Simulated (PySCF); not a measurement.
# PH3: NMR shifts at several levels of theory

How much do the NMR shifts of PH3 (`P`) depend on the level of theory, and what does each level cost?

The runs use PySCF 2.14.0, with density-fitted response routines of our own; the level of theory stands in each step. All values are computed, except where a source is named. Atoms count from 0, in the outputs and in this text.

## Step 1: The starting structure

4 atoms, charge 0, multiplicity 1; geometry from: GFN2-xTB.

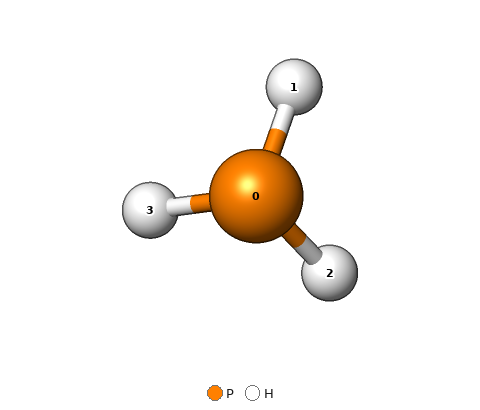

The starting geometry (phosphorus orange, hydrogen white), atoms numbered; sticks join atoms by distance.

## Step 2: Shielding tensors: PW91/def2-SVPD

Job settings and geometry (Å):

```
{"job": {"kind": "nmr", "xc": "PW91", "basis": "def2-SVPD", "pop": false}, "charge": 0, "multiplicity": 1}
P     -0.001477     0.003466     0.570380
H     -0.558658     1.008622    -0.205648
H      1.158342    -0.016325    -0.189555
H     -0.587973    -0.990990    -0.198030
```

Level: GIAO PW91/def2-SVPD NMR shielding, non-relativistic, gas phase.

Command:

```bash
$ OMP_NUM_THREADS=1 python probes_run.py task.json out
```

The driver reads the jobs from task.json and runs them one after another.

Output:

```text
coarse grid: 3488 points
cycle   1  E = -342.9598369149  dE = -1.154e-01  |g| = 1.134e-01  |ddm| = 1.808e+00
cycle   2  E = -342.9614241060  dE = -1.587e-03  |g| = 1.018e-01  |ddm| = 5.783e-01
cycle   3  E = -342.9651889322  dE = -3.765e-03  |g| = 1.623e-02  |ddm| = 2.305e-01
cycle   4  E = -342.9652585336  dE = -6.960e-05  |g| = 5.534e-03  |ddm| = 3.158e-02
cycle   5  E = -342.9652720556  dE = -1.352e-05  |g| = 1.053e-04  |ddm| = 8.404e-03
cycle   6  E = -342.9652720600  dE = -4.364e-09  |g| = 1.687e-05  |ddm| = 3.857e-04
final grid: 28048 points
cycle   7  E = -343.0132164539  dE = -5.209e-06  |g| = 1.059e-03  |ddm| = 4.166e-02
cycle   8  E = -343.0132163745  dE =  7.946e-08  |g| = 1.037e-03  |ddm| = 4.165e-03
cycle   9  E = -343.0132167305  dE = -3.560e-07  |g| = 1.218e-04  |ddm| = 2.150e-03
cycle  10  E = -343.0132167369  dE = -6.405e-09  |g| = 2.009e-05  |ddm| = 1.996e-04
cycle  11  E = -343.0132167370  dE = -1.607e-10  |g| = 7.516e-07  |ddm| = 3.109e-05
converged SCF energy = -343.0132167370

GIAO shielding tensors (ppm)
atom      isotropic    diamagn.    paramagn.     s11        s22        s33       span
  0 P      654.856     959.851    -304.995    602.780    680.875    680.913     78.134
  1 H       30.626      32.930      -2.303     26.354     27.605     37.919     11.564
  2 H       30.626      32.923      -2.297     26.354     27.605     37.918     11.564
  3 H       30.624      32.930      -2.307     26.352     27.604     37.916     11.563
```

Run time: 0.66 s. Hardware: 1 thread of Intel Xeon at 2.30GHz, shared host.

Shifts follow as δ = σ(reference) − σ, with reference shieldings (ppm) from runs at the same level and on the same kind of geometry: ¹H TMS 31.80, ³¹P PH3 654.9. The references are single molecules in the gas phase, so shifts against H2O, NH3, PH3, H3PO4 or CFCl3 are not on the usual liquid scales and can be off by tens of ppm. This molecule is itself the reference for ³¹P, where its shift is zero by definition. Atoms listed in one row are averaged.

| atoms | environment | σ (ppm) | δ (ppm) |
| --- | --- | --- | --- |
| H1, H2, H3 | hydrogen on a phosphorus | 30.63 | 1.17 |
| P0 | phosphorus bonded to 3 H | 654.9 | 0.0 |

## Step 3: NMR shieldings: HF/def2-TZVPP

Job settings and geometry (Å):

```
{"job": {"kind": "nmr", "xc": "HF", "basis": "def2-TZVPP", "pop": false}, "charge": 0, "multiplicity": 1}
P     -0.001477     0.003466     0.570380
H     -0.558658     1.008622    -0.205648
H      1.158342    -0.016325    -0.189555
H     -0.587973    -0.990990    -0.198030
```

Method: GIAO HF/def2-TZVPP NMR shielding, non-relativistic, gas phase.

Output:

```text
final grid: 28048 points
cycle   1  E = -342.4674442817  dE = -2.124e-01  |g| = 1.649e-01  |ddm| = 1.143e+00
cycle   2  E = -342.4810596259  dE = -1.362e-02  |g| = 5.501e-02  |ddm| = 1.430e-01
cycle   3  E = -342.4826812159  dE = -1.622e-03  |g| = 1.870e-02  |ddm| = 6.202e-02
cycle   4  E = -342.4829447930  dE = -2.636e-04  |g| = 3.759e-03  |ddm| = 2.790e-02
cycle   5  E = -342.4829567928  dE = -1.200e-05  |g| = 5.501e-04  |ddm| = 7.780e-03
cycle   6  E = -342.4829570106  dE = -2.179e-07  |g| = 7.742e-05  |ddm| = 1.298e-03
cycle   7  E = -342.4829570146  dE = -3.998e-09  |g| = 1.291e-05  |ddm| = 1.520e-04
cycle   8  E = -342.4829570147  dE = -1.032e-10  |g| = 3.138e-06  |ddm| = 1.997e-05
converged SCF energy = -342.4829570147

GIAO shielding tensors (ppm)
atom      isotropic    diamagn.    paramagn.     s11        s22        s33       span
  0 P      597.067     965.832    -368.766    564.941    613.108    613.150     48.209
  1 H       30.458      30.741      -0.283     26.301     27.285     37.789     11.488
  2 H       30.458      30.739      -0.281     26.301     27.284     37.789     11.488
  3 H       30.456      30.739      -0.283     26.299     27.283     37.786     11.487
```

Wall time 0.33 s (1 thread of Intel Xeon at 2.30GHz, shared host).

In short: σ P0 597.1, H1 30.46 ppm (means over like atoms).

## Step 4: NMR shieldings: LDA/def2-TZVPP

Job settings and geometry (Å):

```
{"job": {"kind": "nmr", "xc": "LDA", "basis": "def2-TZVPP", "pop": false}, "charge": 0, "multiplicity": 1}
P     -0.001477     0.003466     0.570380
H     -0.558658     1.008622    -0.205648
H      1.158342    -0.016325    -0.189555
H     -0.587973    -0.990990    -0.198030
```

Method: GIAO LDA/def2-TZVPP NMR shielding, non-relativistic, gas phase.

Output:

```text
coarse grid: 3488 points
cycle   1  E = -341.8519743847  dE = -1.176e-01  |g| = 1.776e-01  |ddm| = 1.171e+00
cycle   2  E = -341.8531357822  dE = -1.161e-03  |g| = 1.484e-01  |ddm| = 3.674e-01
cycle   3  E = -341.8602760323  dE = -7.140e-03  |g| = 4.810e-02  |ddm| = 2.135e-01
cycle   4  E = -341.8606176687  dE = -3.416e-04  |g| = 5.763e-03  |ddm| = 3.515e-02
cycle   5  E = -341.8606273903  dE = -9.722e-06  |g| = 9.829e-04  |ddm| = 4.860e-03
final grid: 28048 points
cycle   6  E = -341.8528737914  dE = -5.423e-06  |g| = 1.225e-03  |ddm| = 1.253e-02
cycle   7  E = -341.8528737982  dE = -6.801e-09  |g| = 8.489e-04  |ddm| = 1.377e-03
cycle   8  E = -341.8528739926  dE = -1.943e-07  |g| = 3.037e-04  |ddm| = 8.585e-04
cycle   9  E = -341.8528740151  dE = -2.256e-08  |g| = 2.369e-05  |ddm| = 2.417e-04
cycle  10  E = -341.8528740153  dE = -1.495e-10  |g| = 4.851e-06  |ddm| = 3.063e-05
converged SCF energy = -341.8528740153

GIAO shielding tensors (ppm)
atom      isotropic    diamagn.    paramagn.     s11        s22        s33       span
  0 P      596.655     968.297    -371.642    536.469    626.727    626.770     90.302
  1 H       29.909      29.410       0.499     25.524     26.570     37.633     12.109
  2 H       29.909      29.409       0.500     25.524     26.569     37.633     12.109
  3 H       29.907      29.408       0.499     25.522     26.568     37.630     12.108
```

Run time: 0.77 s. Hardware: 1 thread of Intel Xeon at 2.30GHz, shared host.

In short: σ P0 596.7, H1 29.91 ppm (means over like atoms).

## Step 5: NMR shieldings: PBE/def2-TZVPP

Job settings and geometry (Å):

```
{"job": {"kind": "nmr", "xc": "PBE", "basis": "def2-TZVPP", "pop": false}, "charge": 0, "multiplicity": 1}
P     -0.001477     0.003466     0.570380
H     -0.558658     1.008622    -0.205648
H      1.158342    -0.016325    -0.189555
H     -0.587973    -0.990990    -0.198030
```

Level: GIAO PBE/def2-TZVPP NMR shielding, non-relativistic, gas phase.

Output:

```text
coarse grid: 3488 points
cycle   1  E = -342.9761100106  dE = -1.178e-01  |g| = 1.488e-01  |ddm| = 1.194e+00
cycle   2  E = -342.9782333982  dE = -2.123e-03  |g| = 1.142e-01  |ddm| = 3.169e-01
cycle   3  E = -342.9825335598  dE = -4.300e-03  |g| = 3.545e-02  |ddm| = 1.666e-01
cycle   4  E = -342.9827166622  dE = -1.831e-04  |g| = 5.118e-03  |ddm| = 2.783e-02
cycle   5  E = -342.9827243539  dE = -7.692e-06  |g| = 1.099e-03  |ddm| = 4.899e-03
final grid: 28048 points
cycle   6  E = -342.9816600910  dE = -1.250e-05  |g| = 3.285e-03  |ddm| = 2.102e-02
cycle   7  E = -342.9816601249  dE = -3.392e-08  |g| = 2.744e-03  |ddm| = 4.690e-03
cycle   8  E = -342.9816613794  dE = -1.254e-06  |g| = 3.104e-04  |ddm| = 2.625e-03
cycle   9  E = -342.9816614140  dE = -3.461e-08  |g| = 6.142e-05  |ddm| = 3.637e-04
cycle  10  E = -342.9816614150  dE = -9.940e-10  |g| = 9.053e-06  |ddm| = 4.123e-05
converged SCF energy = -342.9816614150

GIAO shielding tensors (ppm)
atom      isotropic    diamagn.    paramagn.     s11        s22        s33       span
  0 P      590.536     967.758    -377.223    537.283    617.141    617.184     79.901
  1 H       30.279      30.136       0.143     26.022     27.126     37.690     11.668
  2 H       30.279      30.134       0.145     26.021     27.126     37.690     11.668
  3 H       30.277      30.134       0.143     26.020     27.125     37.687     11.667
```

Run time: 1.1 s. Hardware: 1 thread of Intel Xeon at 2.30GHz, shared host.

Key values: σ P0 590.5, H1 30.28 ppm (means over like atoms).

## Step 6: Nuclear shieldings: BLYP/def2-TZVPP

Job settings and geometry (Å):

```
{"job": {"kind": "nmr", "xc": "BLYP", "basis": "def2-TZVPP", "pop": false}, "charge": 0, "multiplicity": 1}
P     -0.001477     0.003466     0.570380
H     -0.558658     1.008622    -0.205648
H      1.158342    -0.016325    -0.189555
H     -0.587973    -0.990990    -0.198030
```

Method: GIAO BLYP/def2-TZVPP NMR shielding, non-relativistic, gas phase.

Output:

```text
coarse grid: 3488 points
cycle   1  E = -343.1383837777  dE = -1.193e-01  |g| = 1.500e-01  |ddm| = 1.180e+00
cycle   2  E = -343.1403407714  dE = -1.957e-03  |g| = 1.200e-01  |ddm| = 3.417e-01
cycle   3  E = -343.1451167958  dE = -4.776e-03  |g| = 3.525e-02  |ddm| = 1.762e-01
cycle   4  E = -343.1452891282  dE = -1.723e-04  |g| = 5.522e-03  |ddm| = 2.806e-02
cycle   5  E = -343.1452976317  dE = -8.504e-06  |g| = 1.542e-03  |ddm| = 5.668e-03
final grid: 28048 points
cycle   6  E = -343.1417985101  dE = -7.262e-06  |g| = 1.696e-03  |ddm| = 1.354e-02
cycle   7  E = -343.1417980386  dE =  4.714e-07  |g| = 2.092e-03  |ddm| = 3.852e-03
cycle   8  E = -343.1417995178  dE = -1.479e-06  |g| = 2.100e-04  |ddm| = 2.099e-03
cycle   9  E = -343.1417995199  dE = -2.159e-09  |g| = 1.818e-05  |ddm| = 8.981e-05
cycle  10  E = -343.1417995200  dE = -4.803e-11  |g| = 1.073e-05  |ddm| = 2.430e-05
converged SCF energy = -343.1417995200

GIAO shielding tensors (ppm)
atom      isotropic    diamagn.    paramagn.     s11        s22        s33       span
  0 P      568.881     967.380    -398.500    519.420    593.589    593.633     74.214
  1 H       30.479      30.255       0.224     26.368     27.486     37.583     11.214
  2 H       30.479      30.253       0.226     26.368     27.486     37.582     11.215
  3 H       30.477      30.252       0.224     26.366     27.485     37.580     11.214
```

It took 1.1 s on 1 thread of Intel Xeon at 2.30GHz, shared host.

Key values: σ P0 568.9, H1 30.48 ppm (means over like atoms).

## Step 7: NMR shieldings: BP86/def2-TZVPP

Job settings and geometry (Å):

```
{"job": {"kind": "nmr", "xc": "BP86", "basis": "def2-TZVPP", "pop": false}, "charge": 0, "multiplicity": 1}
P     -0.001477     0.003466     0.570380
H     -0.558658     1.008622    -0.205648
H      1.158342    -0.016325    -0.189555
H     -0.587973    -0.990990    -0.198030
```

Level: GIAO BP86/def2-TZVPP NMR shielding, non-relativistic, gas phase.

Output:

```text
coarse grid: 3488 points
cycle   1  E = -343.1835626088  dE = -1.180e-01  |g| = 1.476e-01  |ddm| = 1.182e+00
cycle   2  E = -343.1857368718  dE = -2.174e-03  |g| = 1.136e-01  |ddm| = 3.052e-01
cycle   3  E = -343.1898531415  dE = -4.116e-03  |g| = 3.399e-02  |ddm| = 1.594e-01
cycle   4  E = -343.1900177754  dE = -1.646e-04  |g| = 5.259e-03  |ddm| = 2.634e-02
cycle   5  E = -343.1900258605  dE = -8.085e-06  |g| = 1.173e-03  |ddm| = 4.936e-03
final grid: 28048 points
cycle   6  E = -343.1894560505  dE = -8.150e-06  |g| = 2.057e-03  |ddm| = 1.625e-02
cycle   7  E = -343.1894561872  dE = -1.367e-07  |g| = 1.421e-03  |ddm| = 2.224e-03
cycle   8  E = -343.1894564807  dE = -2.935e-07  |g| = 1.396e-04  |ddm| = 1.153e-03
cycle   9  E = -343.1894564863  dE = -5.597e-09  |g| = 3.254e-05  |ddm| = 1.764e-04
cycle  10  E = -343.1894564866  dE = -2.842e-10  |g| = 1.499e-05  |ddm| = 4.277e-05
converged SCF energy = -343.1894564866

GIAO shielding tensors (ppm)
atom      isotropic    diamagn.    paramagn.     s11        s22        s33       span
  0 P      584.663     967.965    -383.302    532.206    610.868    610.913     78.706
  1 H       30.322      30.155       0.167     26.104     27.217     37.643     11.539
  2 H       30.321      30.153       0.168     26.104     27.217     37.643     11.539
  3 H       30.319      30.153       0.167     26.102     27.216     37.641     11.538
```

Run time: 1.1 s. Hardware: 1 thread of Intel Xeon at 2.30GHz, shared host.

In short: σ P0 584.7, H1 30.32 ppm (means over like atoms).

[end of part 1 of 2]
